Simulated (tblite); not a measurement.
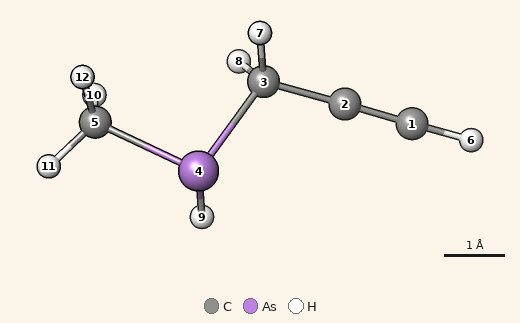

Figure 1. The input geometry (ball-and-stick view, seen at a tilt; atoms are numbered from 1 in the order of the input).

Energy and gradient calculation of C4H7As

System: C4H7As, multiplicity 3, SMILES C#CC[AsH]C.
Method: GFN1-xTB, U-SCC (tblite 0.8.0).

The geometry is that of the parent species in another charge or spin state. The geometry comes from this level: GFN2-xTB.

**The program's output**
```
------------------------------------------------------------
  cycle        total energy    energy error   density error
------------------------------------------------------------
      1     -13.94300498166  -1.4190134E+01   4.6638391E-01
      2     -12.73140124428   1.2116037E+00   3.9516853E-01
      3     -11.72909925199   1.0023020E+00   4.2005223E-01
      4     -13.66649541995  -1.9373962E+00   1.9021310E-01
      5     -14.30256978350  -6.3607436E-01   7.5841571E-02
      6     -14.31149723152  -8.9274480E-03   7.3018707E-02
      7     -14.30968439299   1.8128385E-03   7.1398728E-02
      8     -14.30531222151   4.3721715E-03   7.8599073E-02
      9     -14.31494866082  -9.6364393E-03   2.6809414E-02
     10     -14.31662177948  -1.6731187E-03   1.8716757E-02
     11     -14.31837379032  -1.7520108E-03   8.9135997E-03
     12     -14.31910949729  -7.3570697E-04   1.2753741E-03
     13     -14.31911412879  -4.6315009E-06   1.5228437E-03
     14     -14.31912408368  -9.9548847E-06   5.4511420E-04
     15     -14.31912343952   6.4415257E-07   5.0068334E-04
     16     -14.31912487752  -1.4379912E-06   2.8262843E-04
     17     -14.31912525823  -3.8071594E-07   7.1020477E-05
     18     -14.31912529144  -3.3207453E-08   1.9355542E-05
     19     -14.31912529129   1.4786217E-10   8.8933973E-06
     20     -14.31912529207  -7.8042284E-10   2.5981865E-06
     21     -14.31912529210  -2.6659563E-11   1.2378224E-06
------------------------------------------------------------

 total:                                   0.054 sec
Potential energy: -8985.386779 kcal/mol
Dipole: 2.0714 D
C1 -0.1162
C2 -0.0372
C3 -0.0381
As4 +0.0899
C5 -0.1235
H6 +0.0566
H7 +0.0245
H8 +0.0513
H9 -0.0146
H10 +0.0430
H11 +0.0347
H12 +0.0295
Forces (eV/angstrom):
C    -1.893220    2.091799    0.842447
C     2.637971   -3.348548   -0.968297
C    -1.955402    1.035461    3.649378
As    2.146975    0.047959   -2.276713
C     0.452969    0.079982   -0.663603
H    -0.195820    0.261663    0.048743
H    -0.110131    0.009066   -0.302639
H     0.095238    0.157628   -0.464350
H    -1.013664   -0.282599    0.117170
H    -0.067440    0.237098    0.006648
H     0.025780   -0.236585    0.048572
H    -0.123255   -0.052924   -0.037357
```

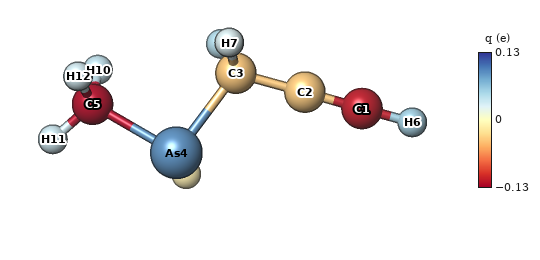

Figure 2. Mulliken charges, as the colour of each atom (ball-and-stick view, seen at a tilt; atoms are numbered from 1 in the order of the input). By element: C −0.12 to −0.04, As +0.09 and H −0.01 to +0.06 e.

This output came from the following input.

**The input (xtb_job.py)**
```python
import json
import numpy as np
from ase import Atoms
from tblite.ase import TBLite
from ase.units import kcal, mol as mol_
from ase.units import Debye

system = Atoms(
    symbols=["C", "C", "C", "As", "C", "H", "H", "H", "H", "H", "H", "H"],
    positions=[
        [-1.763160, 2.039350, 1.675070],
        [-0.995980, 1.196850, 1.305670],
        [-0.086070, 0.181860, 0.840110],
        [0.474610, 0.501270, -1.054680],
        [1.235060, -1.300690, -1.340970],
        [-2.430400, 2.775260, 2.012210],
        [0.816640, 0.186740, 1.462670],
        [-0.555700, -0.803260, 0.918390],
        [-0.876170, 0.148070, -1.623650],
        [0.591430, -2.080490, -0.937350],
        [1.381290, -1.481150, -2.404230],
        [2.208440, -1.363800, -0.853240],
    ],
)
start = system.get_positions()

system.calc = TBLite(
    method="GFN1-xTB",
    multiplicity=3,
    accuracy=0.1,
    spin_polarization=1.0,
)
print(f"Potential energy: {system.get_potential_energy() / (kcal / mol_):.6f} kcal/mol")
print(f"Dipole: {np.linalg.norm(system.get_dipole_moment()) / Debye:.4f} D")
for a, q in zip(system, system.get_charges()):
    print(f"{a.symbol}{a.index + 1} {q:+.4f}")
print("Forces (eV/angstrom):")
for a, F in zip(system, system.get_forces()):
    print(f"{a.symbol:<2} {F[0]:11.6f} {F[1]:11.6f} {F[2]:11.6f}")
json.dump(dict(energy=system.get_potential_energy(), forces=system.get_forces().tolist(), dipole=system.get_dipole_moment().tolist(), charges=system.get_charges().tolist(),
               symbols=system.get_chemical_symbols(), start=start.tolist(), final=system.positions.tolist()), open("results.json", "w"))
```

Run as:
```bash
python xtb_job.py
```

**Results in brief**

```json
{"quantity": "outcome", "value": "converged"}
{"quantity": "total energy", "value": "−14.319125 hartree"}
{"quantity": "largest force", "value": "4.371 eV/Å"}
{"quantity": "dipole moment", "value": "2.07 D"}
{"quantity": "hardware", "value": "1 thread of Intel Xeon @ 2.50GHz (Skylake/Cascade Lake), 189 GiB of memory available, shared host"}
{"quantity": "wall time", "value": "0.52 s"}
{"quantity": "peak memory", "value": "0.067 GiB"}
```
